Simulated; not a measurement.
# Simulated STM of Co monolayer on Au(111), started ferromagnetic, part 2 of 3

What would an STM show on Co monolayer on Au(111), started ferromagnetic at several biases?

Plane-wave DFT, PBE, built-in PAW (the session's first sound run).

So far, work function, upper face (eV): step 2 (relaxation) 4.82.

## (3) Images and spectra

This step: plane-wave DFT, PBE, built-in PAW; Tersoff-Hamann images.

In the Tersoff-Hamann model the current follows the density of the states between the Fermi level and the bias, at the tip's place. That density is a faint tail, so the mesh is dense, empty bands are added and converged tightly, and narrow windows give the spectrum.

input.yaml

```yaml
crystal:
  lattice:
    - [5.7699913345, 0.0, 0.0]
    - [1.4424978336, 2.4984795376, 0.0]
    - [0.0, 0.0, 26.3184333447]
  atoms:
    - { symbol: Au, position: [0.33333333, 0.66666667, 0.3229675524] }
    - { symbol: Au, position: [0.83333333, 0.66666667, 0.3229675524] }
    - { symbol: Au, position: [0.0, 0.0, 0.412470946] }
    - { symbol: Au, position: [0.5, 0.0, 0.412470946] }
    - { symbol: Au, position: [0.1652879829, 0.3364150779, 0.5059365135] }
    - { symbol: Au, position: [0.6652879829, 0.3364150779, 0.5059365135] }
    - { symbol: Au, position: [0.3299926592, 0.674716594, 0.5999327404] }
    - { symbol: Au, position: [0.8299926592, 0.674716594, 0.5999327404] }
    - { symbol: Co, position: [-0.0031836325, 0.007951471, 0.679219648], spin: 3.0 }
    - { symbol: Co, position: [0.4968163675, 0.007951471, 0.679219648], spin: 3.0 }
magnetization:
  spin_polarized: true
kpoints:
  mp_grid: { grid: [12, 24, 1] }
hamiltonian:
  xc: pbe
scf:
  occupations: { method: fermi_dirac, width: 0.05 }
  convergence: { dr2_threshold: 1.0e-09 }
  n_extra_bands: 22
efield:
  axis: 3
  dipole_correction: true
  ramp_position: 0.97
  ramp_width: 0.06
output:
  band_densities:
    - { e_range: [-0.3, 0] }
    - { e_range: [-1.0, 0] }
    - { e_range: [-2.0, 0] }
    - { e_range: [0, 0.3] }
    - { e_range: [0, 1.0] }
    - { e_range: [0, 2.0] }
    - { e_range: [-2.0, -1.8] }
    - { e_range: [-1.8, -1.6] }
    - { e_range: [-1.6, -1.4] }
    - { e_range: [-1.4, -1.2] }
    - { e_range: [-1.2, -1.0] }
    - { e_range: [-1.0, -0.8] }
    - { e_range: [-0.8, -0.6] }
    - { e_range: [-0.6, -0.4] }
    - { e_range: [-0.4, -0.2] }
    - { e_range: [-0.2, 0.0] }
    - { e_range: [0.0, 0.2] }
    - { e_range: [0.2, 0.4] }
    - { e_range: [0.4, 0.6] }
    - { e_range: [0.6, 0.8] }
    - { e_range: [0.8, 1.0] }
    - { e_range: [1.0, 1.2] }
    - { e_range: [1.2, 1.4] }
    - { e_range: [1.4, 1.6] }
    - { e_range: [1.6, 1.8] }
    - { e_range: [1.8, 2.0] }
  band_residual_tolerance: 0.0001
  dos: { projected: true, e_range: [-5, 4] }
  write_potential: true
  write_density: true
  volumetric_format: npy
```

Run with:

```bash
> dft run input.yaml --threads 4 --pin off --max-ram 12288MiB --backend cpu --events-out ev --progress --plain --runs-dir out
```

Numbers of over 12 decimals in the logs are rounded to 6 here.

The program printed:

```text
Warning: the band count 115 (scf.n_extra_bands) hosts the net moment |M| = 6.0000 μB (N_el = 186) but caps the reachable moment at 2·n_bands − N_el = 44.0000 μB, below the 116 bands that the automatic rule leaves for it — a moment growing past the seed, or the majority channel's smearing tail, pins there with fewer empty majority states than that count leaves; raise or omit scf.n_extra_bands unless the cap is intended
[...]
Crystal: 10 atoms, lattice volume = 379.412 Å³
Basis set: ecut = 420 eV, 7447 PW (Γ)
Bands: 115, of which v1, the nominal top of the filled ones, is band 93 counted from 1 (92 counted from 0)
Symmetry: 2 space group operations
k-points: 146 of 288 (time reversal used)
[...]
Starting moments: Σ|m| = 6 μB on 2 of 10 sites
[...]
SCF iter   1: F=—  HF=-115444.210246 eV  |F-HF|=—  |Δ(HF+E_count)|=         —  Δρ=5.65e-2 (↑3.00e-2 ↓5.65e-2)  dr2=6.07e1  dr2_m=3.90e0  M=3.481 μB ∫|m|=3.842 μB  β_m=0.71  ethr=3.10e-3  p=0.000 e·Å  D=3.15e-7 V/Å  ΔV_dip=-0.00 eV  dr2_dipole=1.92e1  V_vac-E_F(+/−)=4.71/4.71 eV  ⟨swp⟩=7.4  Hψ=137251  notcnv=0  defer=1044
[...]
SCF iter  40: F=-115442.975771 eV  HF=-115442.975771 eV  |F-HF|=8.29e-10  |Δ(HF+E_count)|=  9.60e-10  Δρ=3.93e-7 (↑8.63e-8 ↓3.93e-7)  dr2=8.18e-10  dr2_m=1.19e-10  M=3.786 μB ∫|m|=4.406 μB  ethr=1.00e-12  p=0.023 e·Å  D=1.10e-2 V/Å  ΔV_dip=-0.29 eV  dr2_dipole=2.34e-10  V_vac-E_F(+/−)=4.86/5.15 eV  ⟨swp⟩=17.8  Hψ=192739  notcnv=0
SCF 1 converged in 40 iterations: F = -115442.975771 eV  dr2 = 8.18e-10
[...]
at 14 of the mixer's solves, the last at iteration 32, it left a direction of its history that read negative out of its fit and stepped the other way along it
solved again in the potential of the output density, not every published eigenvalue holds within its bar: in spin ↑, 3162 eigenvalues moved, the lowest at band 6; the one that moved furthest (k=49, band 13), published at -53.610 eV, moved by -0.00024 eV, against a bar of 0.00014 eV; in spin ↓, 4242 eigenvalues moved, the lowest at band 6; the one that moved furthest (k=68, band 9), published at -88.044 eV, moved by - [...]
[...]
SCF converged after 40 iterations
Magnetization: 3.7855 μB (94.8928 up, 91.1072 down)
Absolute magnetization: 4.4103 μB (∫|ρ↑−ρ↓|, with the PAW one-centre terms)
[...]
Per-site moments (μB) at R_I (Å): [(-0.00188299, 1.190061), (-0.00188299, 1.190061), (0.00221622, 1.190061), (0.00221622, 1.190061), (-0.00340226, 1.190061), (-0.00340226, 1.190061), (0.021730, 1.101161), (0.021730, 1.101161), (1.987915, 1.101161), (1.987915, 1.101161)]
Free energy (F): -115442.975771 eV
[...]
Internal energy: -115442.914316 eV  (E = F + TS)
E sigma→0 (E₀):  -115442.945044 eV
Entropy (-TS):   -0.061455 eV (-6.146 meV/atom)
Fermi energy:    5.625630 eV
Dipole field:    D = 0.010988 V/Å  (p = 0.023039 e·Å, saw-weighted, corrected)
Work function:   Φ+ = 4.8585 eV   Φ− = 5.1476 eV
[...]
--- Band table (eV; the first three rows and the last of 292) ---
  k-point 0 ↑: bands = [... 89 lower, 3.9639, 3.9773, 4.0318, 4.1258, 4.3699, 4.8335, 5.4015, 5.8096, ... 18 higher]
  k-point 1 ↑: bands = [... 89 lower, 3.9541, 3.9646, 4.0177, 4.0714, 4.3384, 4.9523, 5.4311, 5.9512, ... 18 higher]
  k-point 2 ↑: bands = [... 89 lower, 3.9275, 3.9591, 3.9720, 4.0783, 4.2648, 5.2265, 5.4737, 5.9284, ... 18 higher]
  k-point 145 ↓: bands = [... 89 lower, 5.6707, 5.7415, 5.7415, 6.3764, 6.3764, 7.0937, 7.0937, 8.3167, ... 18 higher]
--- Band densities, each state counted as filled ---
  window                                       electrons  max residual (eV)  cut levels
  e_range: [-0.3, 0]                 0.468750 + 1.819444             2.7e-6           0
  e_range: [-1, 0]                   1.500000 + 5.809028             2.7e-6           0
  e_range: [-2, 0]                  9.579861 + 10.086806             2.7e-6           0
  e_range: [0, 0.3]                  0.531250 + 2.118056             1.3e-5           0
  e_range: [0, 1]                    1.409722 + 4.982639             4.9e-5           0
  e_range: [0, 2]                    3.336806 + 6.777778             5.0e-5           0
  e_range: [-2, -1.8]                2.215278 + 1.437500             2.7e-6           0
  e_range: [-1.8, -1.6]              3.079861 + 0.600694             2.7e-6           0
  e_range: [-1.6, -1.4]              1.732639 + 0.659722             2.6e-6           0
  e_range: [-1.4, -1.2]              0.684028 + 0.663194             1.8e-6           0
  e_range: [-1.2, -1]                0.368056 + 0.916667             2.7e-6           0
  e_range: [-1, -0.8]                0.215278 + 0.468750             2.6e-6           0
  e_range: [-0.8, -0.6]              0.274306 + 1.458333             2.1e-6           0
  e_range: [-0.6, -0.4]              0.500000 + 1.298611             2.5e-6           0
  e_range: [-0.4, -0.2]              0.114583 + 1.409722             2.1e-6           0
  e_range: [-0.2, 0]                 0.395833 + 1.173611             2.7e-6           0
  e_range: [0, 0.2]                  0.149306 + 1.423611             9.4e-6           0
  e_range: [0.2, 0.4]                0.479167 + 1.246528             1.3e-5           0
  e_range: [0.4, 0.6]                0.375000 + 1.041667             4.8e-5           0
  e_range: [0.6, 0.8]                0.239583 + 0.725694             4.9e-5           0
  e_range: [0.8, 1]                  0.166667 + 0.545139             4.3e-5           0
  e_range: [1, 1.2]                  0.614583 + 0.218750             4.4e-5           0
  e_range: [1.2, 1.4]                0.218750 + 0.517361             4.5e-5           0
  e_range: [1.4, 1.6]                0.239583 + 0.409722             4.7e-5           0
  e_range: [1.6, 1.8]                0.437500 + 0.260417             4.6e-5           0
  e_range: [1.8, 2]                  0.416667 + 0.388889             5.0e-5           0
```

Run time: 30 min. Hardware: 4 threads of Arm Neoverse V2, shared host; peak memory 11 GiB.

Numbers from this step:

```
energy at zero smearing        : -115442.9450 eV
total moment                   : 3.786 μB
work function, upper face      : 4.858 eV
work function, lower face      : 5.148 eV
dipole along the normal        : 0.02304 e·Å
decay constant at -0.3 V       : 1.207 Å⁻¹
decay constant at -1 V         : 1.192 Å⁻¹
decay constant at -2 V         : 1.222 Å⁻¹
decay constant at +0.3 V       : 1.145 Å⁻¹
decay constant at +1 V         : 1.075 Å⁻¹
decay constant at +2 V         : 1.036 Å⁻¹
step between the vacuum levels : -0.2892 eV
```

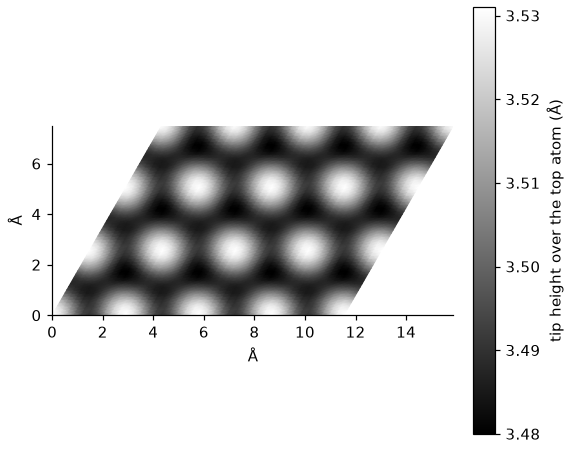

Tip height over the top atom over a1 and a2. Constant current at the density 4.419e-05 e/Å^3, sample bias +0.3 V. The cell is repeated, with its origin at the lower left corner.

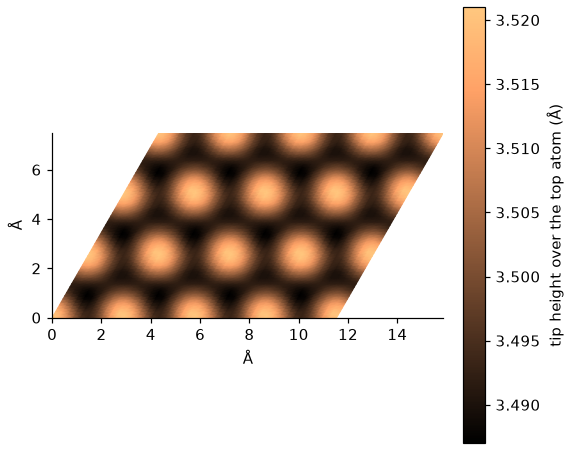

Tip height over the top atom over a1 and a2. Constant current at the density 1.708e-04 e/Å^3, sample bias +1 V. The cell is repeated, with its origin at the lower left corner.

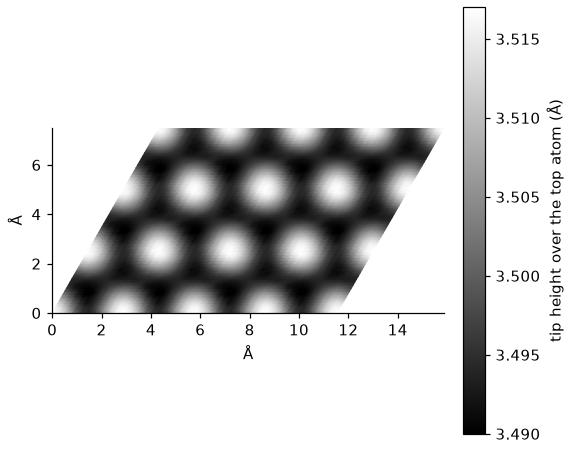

Tip height over the top atom over a1 and a2. Constant current at the density 1.819e-04 e/Å^3, sample bias +1 V, tip polarisation 0.4 along the up spin. The cell is repeated, with its origin at the lower left corner.

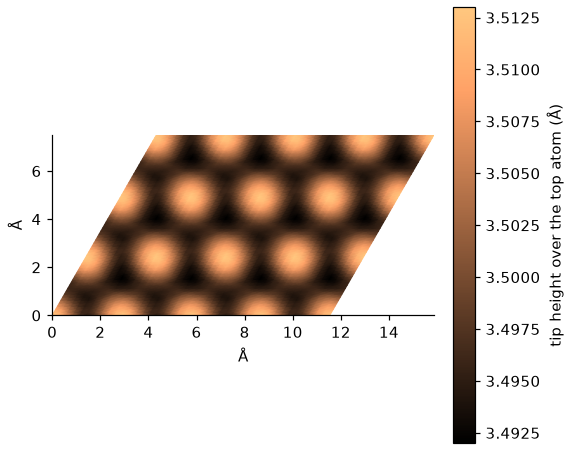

Tip height over the top atom over a1 and a2. Constant current at the density 1.923e-04 e/Å^3, sample bias -2 V, tip polarisation 0.4 along the up spin. The cell is repeated, with its origin at the lower left corner.

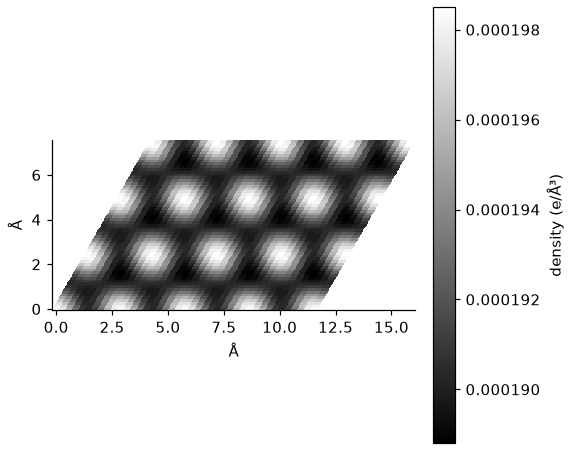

Density over a1 and a2. Constant height 3.5 Å over the top atom, sample bias -2 V, tip polarisation 0.4 along the up spin. The cell is repeated, with its origin at the lower left corner.

Local density of states 4 A over the top atom against energy, zero at the Fermi level; values in e/(Å³ eV):

| energy (eV) | mean over the cell | over the first top atom | over the second top atom | over Co (atom 9) | over Au (atom 7) |
| --- | --- | --- | --- | --- | --- |
| -1.90 | 8.5e-6 | 8.6e-6 | 8.6e-6 | 8.6e-6 | 8.4e-6 |
| -1.70 | 1.7e-5 | 1.7e-5 | 1.7e-5 | 1.7e-5 | 1.6e-5 |
| -1.50 | 1.4e-5 | 1.5e-5 | 1.5e-5 | 1.5e-5 | 1.3e-5 |
| -1.30 | 1.3e-5 | 1.3e-5 | 1.3e-5 | 1.3e-5 | 1.3e-5 |
| -1.10 | 1.2e-5 | 1.1e-5 | 1.1e-5 | 1.1e-5 | 1.2e-5 |
| -0.90 | 3.4e-6 | 3.1e-6 | 3.1e-6 | 3.1e-6 | 3.5e-6 |
| -0.70 | 2.0e-5 | 1.9e-5 | 1.9e-5 | 1.9e-5 | 2.1e-5 |
| -0.50 | 6.4e-5 | 6.2e-5 | 6.2e-5 | 6.2e-5 | 6.5e-5 |
| -0.30 | 1.3e-4 | 1.3e-4 | 1.3e-4 | 1.3e-4 | 1.3e-4 |
| -0.10 | 4.6e-5 | 4.8e-5 | 4.8e-5 | 4.8e-5 | 4.5e-5 |
| 0.10 | 5.8e-5 | 6.1e-5 | 6.1e-5 | 6.1e-5 | 5.7e-5 |
| 0.30 | 3.3e-5 | 3.3e-5 | 3.3e-5 | 3.3e-5 | 3.3e-5 |
| 0.50 | 6.2e-5 | 6.3e-5 | 6.3e-5 | 6.3e-5 | 6.1e-5 |
| 0.70 | 6.6e-5 | 6.7e-5 | 6.7e-5 | 6.7e-5 | 6.5e-5 |
| 0.90 | 7.5e-5 | 7.6e-5 | 7.6e-5 | 7.6e-5 | 7.4e-5 |
| 1.10 | 9.9e-5 | 1.0e-4 | 1.0e-4 | 1.0e-4 | 9.9e-5 |
| 1.30 | 1.0e-4 | 1.0e-4 | 1.0e-4 | 1.0e-4 | 1.0e-4 |
| 1.50 | 1.1e-4 | 1.2e-4 | 1.2e-4 | 1.2e-4 | 1.1e-4 |
| 1.70 | 1.5e-4 | 1.5e-4 | 1.5e-4 | 1.5e-4 | 1.5e-4 |
| 1.90 | 9.4e-5 | 9.7e-5 | 9.7e-5 | 9.7e-5 | 9.3e-5 |

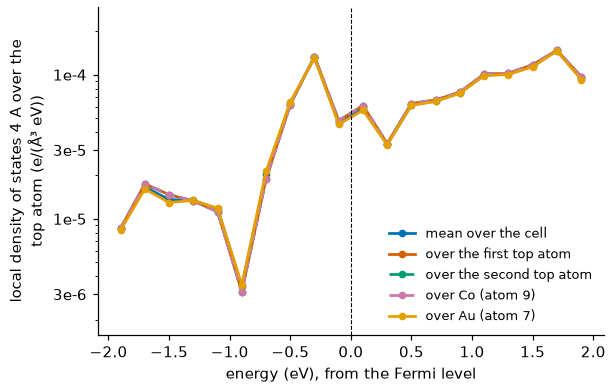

Local density of states 4 A over the top atom against energy.

The spin polarisation of the vacuum states at 4 A by energy, zero at the Fermi level:

| energy (eV) | mean over the cell | over the first top atom | over the second top atom | over Co (atom 9) | over Au (atom 7) |
| --- | --- | --- | --- | --- | --- |
| -1.90 | 0.526 | 0.543 | 0.543 | 0.543 | 0.513 |
| -1.70 | 0.510 | 0.541 | 0.541 | 0.541 | 0.490 |
| -1.50 | 0.0860 | 0.187 | 0.187 | 0.187 | 0.0286 |
| -1.30 | 0.163 | 0.210 | 0.210 | 0.210 | 0.145 |
| -1.10 | 0.173 | 0.255 | 0.255 | 0.255 | 0.150 |
| -0.90 | 0.415 | 0.569 | 0.569 | 0.569 | 0.395 |
| -0.70 | 0.314 | 0.448 | 0.448 | 0.448 | 0.241 |
| -0.50 | -0.432 | -0.410 | -0.410 | -0.410 | -0.443 |
| -0.30 | -0.916 | -0.914 | -0.914 | -0.914 | -0.916 |
| -0.10 | 0.104 | 0.0795 | 0.0795 | 0.0795 | 0.122 |
| 0.10 | -0.0124 | -0.0378 | -0.0378 | -0.0378 | 0.00518 |
| 0.30 | 0.690 | 0.670 | 0.670 | 0.670 | 0.698 |
| 0.50 | 0.689 | 0.681 | 0.681 | 0.681 | 0.685 |
| 0.70 | 0.393 | 0.392 | 0.392 | 0.392 | 0.391 |
| 0.90 | -0.620 | -0.622 | -0.622 | -0.622 | -0.620 |
| 1.10 | 0.516 | 0.519 | 0.519 | 0.519 | 0.514 |
| 1.30 | -0.378 | -0.378 | -0.378 | -0.378 | -0.379 |
| 1.50 | -0.0707 | -0.0689 | -0.0689 | -0.0689 | -0.0719 |
| 1.70 | -0.189 | -0.188 | -0.188 | -0.188 | -0.186 |
| 1.90 | 0.0238 | 0.0137 | 0.0137 | 0.0137 | 0.0302 |

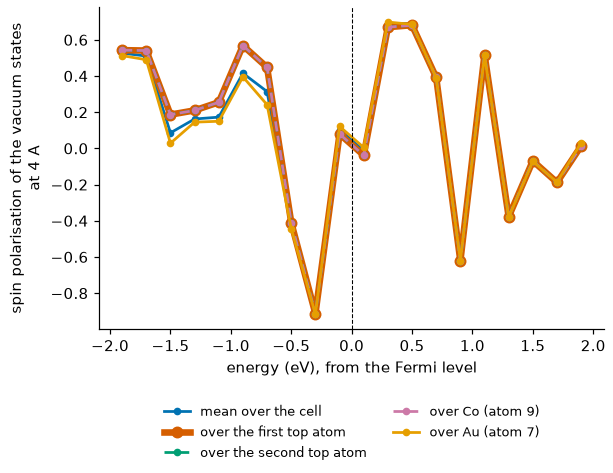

Spin polarisation of the vacuum states at 4 A, plotted against energy.

States from -0.3 to 0 eV. Planar mean of the window's density against height over the top atom:

| height over the top atom (Å) | planar mean of the window's density (e/Å³) |
| --- | --- |
| 1.50 | 0.00442 |
| 1.75 | 0.00265 |
| 2.00 | 0.00153 |
| 2.25 | 8.8e-4 |
| 2.50 | 5.0e-4 |
| 2.75 | 2.8e-4 |
| 3.00 | 1.6e-4 |
| 3.25 | 8.7e-5 |
| 3.50 | 4.8e-5 |
| 3.75 | 2.7e-5 |
| 4.00 | 1.5e-5 |
| 4.25 | 7.9e-6 |
| 4.50 | 4.3e-6 |
| 4.75 | 2.3e-6 |
| 5.00 | 1.3e-6 |
| 5.25 | 6.8e-7 |
| 5.50 | 3.6e-7 |
| 5.75 | 2.0e-7 |
| 6.00 | 1.1e-7 |
| 6.25 | 5.7e-8 |
| 6.50 | 3.1e-8 |
| 6.75 | 1.7e-8 |

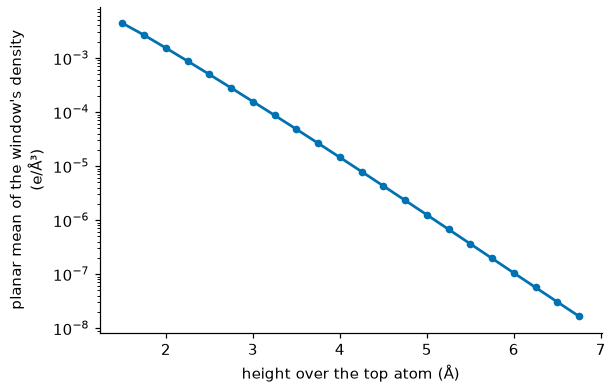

Planar mean of the window's density against height over the top atom.

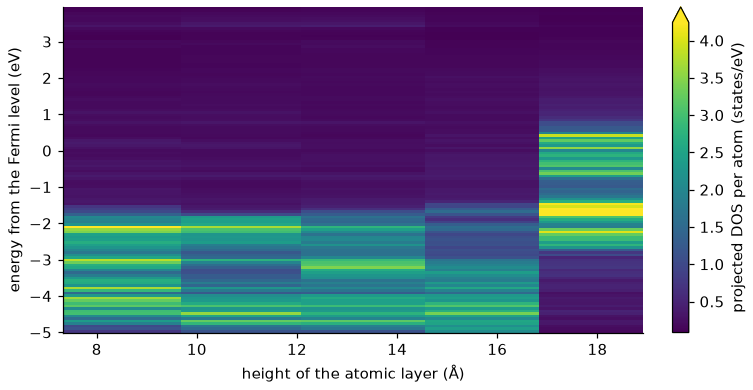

Projected DOS per atom over height of the atomic layer and energy from the Fermi level. Layers: Au2 Au2 Au2 Au2 Co2 from below.

Site moment by atom:

| atom | site moment (μB) |
| --- | --- |
| Au1 | 0.00 |
| Au2 | 0.00 |
| Au3 | 0.00 |
| Au4 | 0.00 |
| Au5 | 0.00 |
| Au6 | 0.00 |
| Au7 | 0.02 |
| Au8 | 0.02 |
| Co9 | 1.99 |
| Co10 | 1.99 |

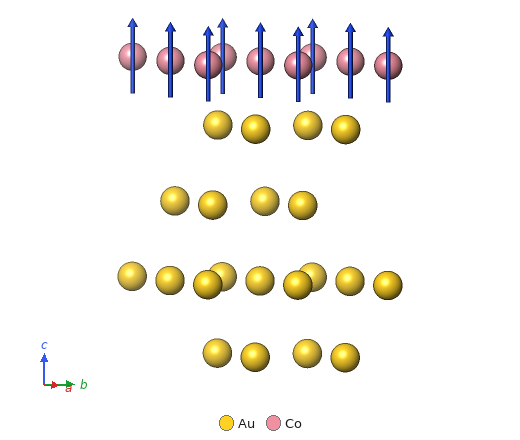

Site moment as arrows, the longest 1.99 μB. Up and down stand for the sign. Arrows give size and sign along the axis of quantisation, drawn up and down the page. 1×2×1 cells are drawn. Some periodic images of atoms are drawn too.

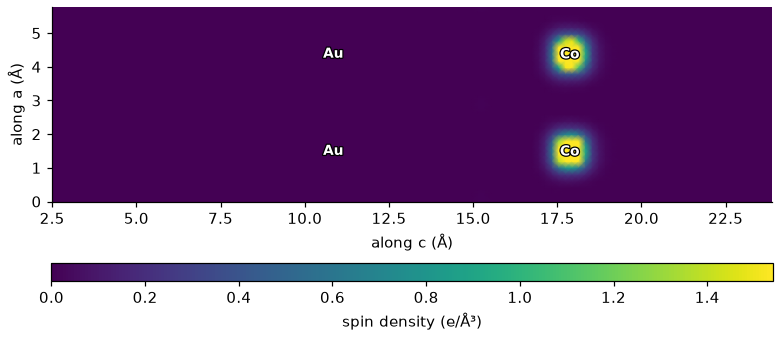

Spin density in the ca plane at fractional y = 0.000, with atoms of Au and Co within 0.2 Å of it. The map starts off the cell's origin, so that atoms lie inside it. The far vacuum is left out of the map.

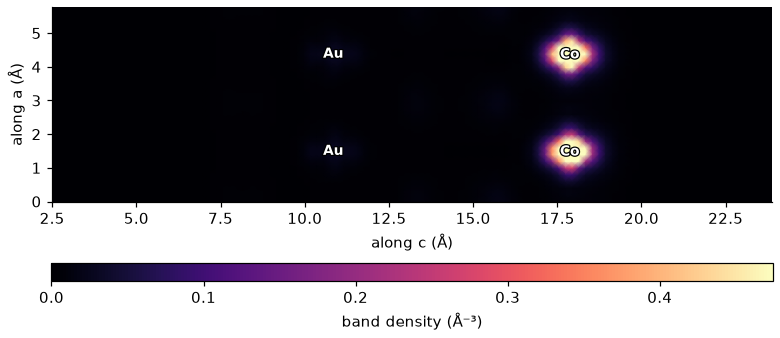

Band density in the ca plane at fractional y = 0.000, with atoms of Au and Co within 0.2 Å of it. The map starts off the cell's origin, so that atoms lie inside it. The far vacuum is left out of the map.

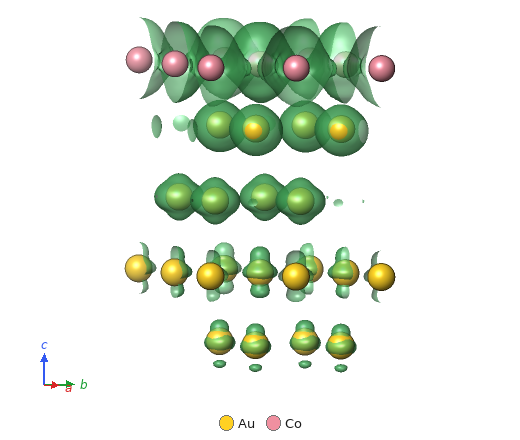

Surface of band density = 0.012 Å⁻³, which holds about 70 % of the integral of its size. 1×2×1 cells are drawn.

(Part 2 of 3 ends here.)

[Logs are printed without paths, hosts, clocks, repeated set-up lines and the standing remarks that a program may print on its own settings, such as how far it seeks lower states.]

[Hosts, paths, dates, database ids (printed as entryN), source tags and the programs' standing remarks are cut or masked in the printed files.]
